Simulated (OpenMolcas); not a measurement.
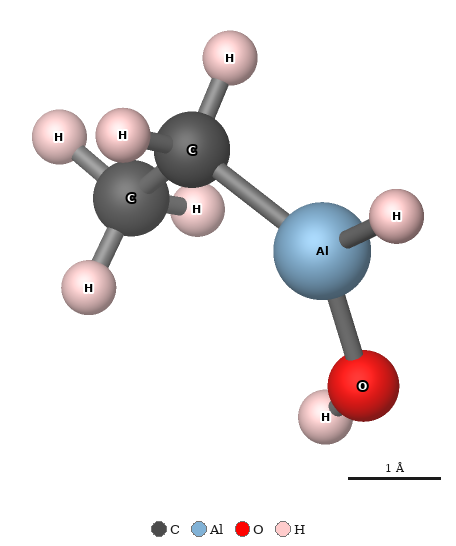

The input geometry (ball-and-stick view, seen at a tilt). Sticks mark near contacts. Bond lengths as drawn: Al–C 1.96 Å, Al–H 1.58 Å, Al–O 1.70 Å, C–C 1.53 Å, C–H 1.09 to 1.10 Å and H–O 0.96 Å.

## Excited-state calculation of C2H7AlO (part 1 of 4)

The run: excited-state calculation of C2H7AlO. Method and program: CASSCF/ANO-XS-VDZP, DKH2 (OpenMolcas 26.06).

The geometry comes from this level: PBE0-D4/def2-TZVP.

**Log**
```
--- Start Module: gateway ---

                                              &GATEWAY

                       available to each process: 1.9 GB of memory, 1 thread

++    Symmetry information:
      ---------------------

                    Character Table for C1

                             E
                    a        1  x, y, xy, Rz, z, xz, Ry, yz, Rx, I
--

++    Basis set information:
      ----------------------

      Basis set label: C.ANO-XS...3S2P1D.

      Electronic valence basis set:
      ------------------
      Associated Effective Charge   6.000000 au
      Associated Actual Charge      6.000000 au
      Nuclear Model: Finite nucleus - Gaussian distribution
        Gaussian exponent, Xi/bohr**(-2):  6.80775E+08

      Shell  nPrim  nBasis  Cartesian Spherical Contaminant
         s       8       3        X
         p       4       2        X
         d       1       1                 X

      Basis set label: AL.ANO-XS...4S3P1D.

      Electronic valence basis set:
      ------------------
      Associated Effective Charge  13.000000 au
      Associated Actual Charge     13.000000 au
      Nuclear Model: Finite nucleus - Gaussian distribution
        Gaussian exponent, Xi/bohr**(-2):  4.43360E+08

      Shell  nPrim  nBasis  Cartesian Spherical Contaminant
         s      11       4        X
         p       7       3        X
         d       1       1                 X

      Basis set label: O.ANO-XS...3S2P1D.

      Electronic valence basis set:
      ------------------
      Associated Effective Charge   8.000000 au
      Associated Actual Charge      8.000000 au
      Nuclear Model: Finite nucleus - Gaussian distribution
        Gaussian exponent, Xi/bohr**(-2):  5.86314E+08

      Shell  nPrim  nBasis  Cartesian Spherical Contaminant
         s       8       3        X
         p       4       2        X
         d       1       1                 X

      Basis set label: H.ANO-XS...2S1P.

      Electronic valence basis set:
      ------------------
      Associated Effective Charge   1.000000 au
      Associated Actual Charge      1.000000 au
      Nuclear Model: Finite nucleus - Gaussian distribution
        Gaussian exponent, Xi/bohr**(-2):  2.12482E+09

      Shell  nPrim  nBasis  Cartesian Spherical Contaminant
         s       4       2        X
         p       1       1        X
--

++    Molecular structure info:
      -------------------------

                    ************************************************
                    **** Cartesian Coordinates / bohr, angstrom ****
                    ************************************************

     Center  Label                x              y              z                     x              y              z
        1      C1              -2.100620       1.567339       0.201067             -1.111600       0.829400       0.106400
        2      C2               0.332403       0.733214       1.515560              0.175900       0.388000       0.802000
        3      AL3              2.370661      -1.791271      -0.260404              1.254500      -0.947900      -0.137800
        4      O4               1.441105      -2.979720      -3.097828              0.762600      -1.576800      -1.639300
        5      H5              -3.384499      -0.022488      -0.110927             -1.791000      -0.011900      -0.058700
        6      H6              -3.141859       2.976319       1.299376             -1.662600       1.575000       0.687600
        7      H7              -1.720785       2.406188      -1.649542             -0.910600       1.273300      -0.872900
        8      H8              -0.093163      -0.018897       3.402830             -0.049300      -0.010000       1.800700
        9      H9               1.547308       2.375008       1.885758              0.818800       1.256800       0.997900
       10      H10              4.955429      -2.877486       0.779323              2.622300      -1.522700       0.412400
       11      H11             -0.082770      -2.475730      -3.926473             -0.043800      -1.310100      -2.077800

                    ***************************************
                    *    InterNuclear Distances / bohr    *
                    ***************************************

               1 C1            2 C2            3 AL3           4 O4            5 H5            6 H6
    1 C1       0.000000
    2 C2       2.888469        0.000000
    3 AL3      5.611201        3.698861        0.000000
    4 O4       6.640954        6.024820        3.213636        0.000000
    5 H5       2.067181        4.126973        6.022692        6.399474        0.000000
    6 H6       2.067773        4.141105        7.453235        8.707087        3.322750        0.000000
    7 H7       2.067050        4.127020        6.023977        6.411169        3.321709        3.322742
    8 H8       4.098452        2.075708        4.757208        7.306094        4.814498        4.763442
    9 H9       4.098522        2.075699        4.758341        7.315772        5.835877        4.763791
   10 H10      8.359346        5.911985        2.990304        5.233854        8.859908       10.005176
   11 H11      6.120025        6.331304        4.464064        1.806337        5.610544        8.148150

               7 H7            8 H8            9 H9           10 H10          11 H11
    7 H7       0.000000
    8 H8       5.835808        0.000000
    9 H9       4.814535        3.274666        0.000000
   10 H10      8.853724        6.367307        6.358316        0.000000
   11 H11      5.630332        7.730124        7.743955        6.905749        0.000000

                    *******************************************
                    *    InterNuclear Distances / angstrom    *
                    *******************************************

               1 C1            2 C2            3 AL3           4 O4            5 H5            6 H6
    1 C1       0.000000
    2 C2       1.528512        0.000000
    3 AL3      2.969319        1.957353        0.000000
    4 O4       3.514241        3.188197        1.700583        0.000000
    5 H5       1.093905        2.183900        3.187071        3.386456        0.000000
    6 H6       1.094218        2.191378        3.944082        4.607592        1.758324        0.000000
    7 H7       1.093836        2.183925        3.187751        3.392645        1.757773        1.758319
    8 H8       2.168808        1.098417        2.517406        3.866218        2.547723        2.520705
    9 H9       2.168845        1.098413        2.518005        3.871340        3.088213        2.520889
   10 H10      4.423575        3.128488        1.582401        2.769636        4.688461        5.294511
   11 H11      3.238578        3.350382        2.362281        0.955872        2.968972        4.311815

               7 H7            8 H8            9 H9           10 H10          11 H11
    7 H7       0.000000
    8 H8       3.088176        0.000000
    9 H9       2.547742        1.732878        0.000000
   10 H10      4.685189        3.369434        3.364676        0.000000
   11 H11      2.979443        4.090605        4.097924        3.654365        0.000000

                    **************************************
                    *    Valence Bond Angles / degree    *
                    **************************************
                          Atom centers                 Phi
                      2 C2       1 C1       5 H5       111.70
                      2 C2       1 C1       6 H6       112.28
                      2 C2       1 C1       7 H7       111.71
                      5 H5       1 C1       6 H6       106.95
                      5 H5       1 C1       7 H7       106.92
                      6 H6       1 C1       7 H7       106.95
                      1 C1       2 C2       8 H8       110.23
                      1 C1       2 C2       9 H9       110.23
                      8 H8       2 C2       9 H9       104.15

           ***************************************************************
           *              Valence Dihedral Angles / degree               *
           ***************************************************************
                    Atom centers                       Phi1     Phi2     Theta
           5 H5       1 C1       2 C2       8 H8        111.70   110.23   -62.94
           5 H5       1 C1       2 C2       9 H9        111.70   110.23  -177.36
           6 H6       1 C1       2 C2       8 H8        112.28   110.23    57.20
           6 H6       1 C1       2 C2       9 H9        112.28   110.23   -57.22
           7 H7       1 C1       2 C2       8 H8        111.71   110.23   177.35
           7 H7       1 C1       2 C2       9 H9        111.71   110.23    62.93
--

            Nuclear Potential Energy            154.69780610 au

--- Stop Module: gateway /rc=_RC_ALL_IS_WELL_ ---

--- Start Module: seward ---

                                              &SEWARD

                       available to each process: 1.9 GB of memory, 1 thread

               SEWARD will generate:
                  Multipole Moment integrals up to order  2
                  Kinetic Energy integrals
                  Nuclear Attraction integrals (finite nuclei - Gaussian type)
                  One-Electron Hamiltonian integrals
                  Velocity integrals
                  Relativistic Douglas-Kroll-Hess integrals:
                    - Parametrization         : EXP
                    - DKH order of Hamiltonian: 2
                    - DKH order of Properties : 0
                         - multipole moment operators
                         - electric potential operators
                         - contact operators
                  Orbital angular momentum around (  0.8626  -0.8916  -0.4631 )
                  Velocity quadrupole around (  0.8626  -0.8916  -0.4631 )
                  RI decomposed two-electron repulsion integrals stored Cholesky style
                   - acCD auxiliary basis
                   - CD Threshold:   1.00E-04

                   Integrals are discarded if absolute value <: 1.00E-14
                   Integral cutoff threshold is set to       <: 1.00E-16

            Nuclear Potential Energy            154.69780610 au

      Basis set specifications :
      Symmetry species         a
      Basis functions           95

--- Stop Module: seward /rc=_RC_ALL_IS_WELL_ ---
--- Module seward spent 1 second ---

--- Start Module: rasscf ---

                                              &RASSCF

                       available to each process: 1.9 GB of memory, 1 thread

      Header of the ONEINT file:
      --------------------------

      OrdInt status: non-squared

      Cartesian coordinates in angstrom:
      -----------------------------------------------------
      No.  Label        X            Y            Z
      -----------------------------------------------------
       1   C1        -1.11160000   0.82940000   0.10640000
       2   C2         0.17590000   0.38800000   0.80200000
       3   AL3        1.25450000  -0.94790000  -0.13780000
       4   O4         0.76260000  -1.57680000  -1.63930000
       5   H5        -1.79100000  -0.01190000  -0.05870000
       6   H6        -1.66260000   1.57500000   0.68760000
       7   H7        -0.91060000   1.27330000  -0.87290000
       8   H8        -0.04930000  -0.01000000   1.80070000
       9   H9         0.81880000   1.25680000   0.99790000
      10   H10        2.62230000  -1.52270000   0.41240000
      11   H11       -0.04380000  -1.31010000  -2.07780000
      -----------------------------------------------------
      Nuclear repulsion energy =  154.69780610

++    Wave function specifications:
      -----------------------------

      Number of closed shell electrons          34
      Number of electrons in active shells       6
      Max number of holes in RAS1 space          0
      Max nr of electrons in RAS3 space          0
      Number of inactive orbitals               17
      Number of active orbitals                  6
      Number of secondary orbitals              72
      Spin quantum number                      0.0
      State symmetry                             1
--

++    Orbital specifications:
      -----------------------

      Symmetry species                           1
                                                 a
      Frozen orbitals                            0
      Inactive orbitals                         17
      Active orbitals                            6
      RAS1 orbitals                              0
      RAS2 orbitals                              6
      RAS3 orbitals                              0
      Secondary orbitals                        72
      Deleted orbitals                           0
      Number of basis functions                 95
--

++    CI expansion specifications:
      ----------------------------

      Number of CSFs                           175
      Number of spin combinations              210
      Number of determinants                   400
      Number of root(s) required                 6
      Root chosen for geometry opt.              6
      CI roots used                              1     2     3     4     5     6
      weights                                0.167 0.167 0.167 0.167 0.167 0.167
      highest root included in the CI            6
      max. size of the explicit Hamiltonian    175
--

++    Optimization specifications:
      ----------------------------

      RASSCF algorithm: LK RI/DF
      Maximum number of macro iterations       200
      Maximum number of SX iterations          100
      Threshold for RASSCF energy            1.000E-08
      Threshold for max MO rotation          1.000E-01
      Threshold for max BLB element          1.000E-04
      Level shift parameter                  5.000E-01
      Make Quasi-Newton update
--

      The MO-coefficients are taken from the file:
      step2.RasOrb
      Title: RASSCF average (pseudo-natural) orbitals

      Total molecular charge    0.00

      ************************************************************************************************************************
      *                                            Wave function control section                                             *
      ************************************************************************************************************************

                                         RASSCF iterations: Energy and convergence statistics
                                         ----------------------------------------------------

          iter iter root      energy       change     param      element    value   shift minimum  type update hh:mm:ss
 Nr of preliminary CI iterations:   1
        1   1    4    0  -396.90529431    0.00E+00  -8.62E-06   10  56 1 -4.50E-06   0.43   0.00    SX    NO    0:00:00
        2   1    3    0  -396.90529431   -3.12E-10  -6.63E-06   12  19 1 -1.83E-06   0.43   0.00    SX    NO    0:00:00
        3   1    3    0  -396.90529431   -1.13E-10  -5.08E-06   12  19 1 -1.41E-06   0.43   0.00    SX    NO    0:00:00
        4   1    3    0  -396.90529431   -5.87E-11  -3.88E-06   12  19 1 -1.07E-06   0.43   0.00    SX    NO    0:00:00
      Convergence after  4 iterations
        5   1    3    0  -396.90529431   -3.30E-11  -3.88E-06   12  19 1 -8.17E-07   0.43   0.00    SX    NO    0:00:00

      ************************************************************************************************************************
                                                      Wave function printout:
                       occupation of active orbitals, and spin coupling of open shells (u,d: Spin up or down)
      ************************************************************************************************************************

      Note: transformation to natural orbitals
      has been made, which may change the order of the CSFs.

      printout of CI-coefficients larger than  0.05 for root  1
      energy=    -397.135941
      conf/sym  111111     Coeff  Weight
             1  222000  -0.96250 0.92641
             4  22u00d  -0.05077 0.00258
             7  2u200d   0.08827 0.00779
             8  u22d00   0.21939 0.04813
            13  220020   0.07758 0.00602

      printout of CI-coefficients larger than  0.05 for root  2
      energy=    -396.888174
      conf/sym  111111     Coeff  Weight
             2  22ud00   0.08248 0.00680
             5  2u2d00   0.97945 0.95932
            10  u2200d  -0.07081 0.00501
            23  u2d200  -0.06922 0.00479
            47  2uudd0   0.06584 0.00433
            57  2u0d20   0.07872 0.00620
            59  2u0dud   0.05236 0.00274

      printout of CI-coefficients larger than  0.05 for root  3
      energy=    -396.869478
      conf/sym  111111     Coeff  Weight
             1  222000  -0.13661 0.01866
             4  22u00d  -0.14173 0.02009
             7  2u200d   0.50889 0.25897
             8  u22d00  -0.82035 0.67298
            41  022200  -0.06646 0.00442
            51  u2ud0d  -0.06707 0.00450
            65  u20d20  -0.06546 0.00429
```

Run time: the OpenMolcas run behind this (11 atoms in its input) needed 11 s (wall time) on one thread of AMD EPYC 7R43 (Zen 3). Launch command: `pymolcas step3.inp > step3.log`. The host was shared with other jobs.
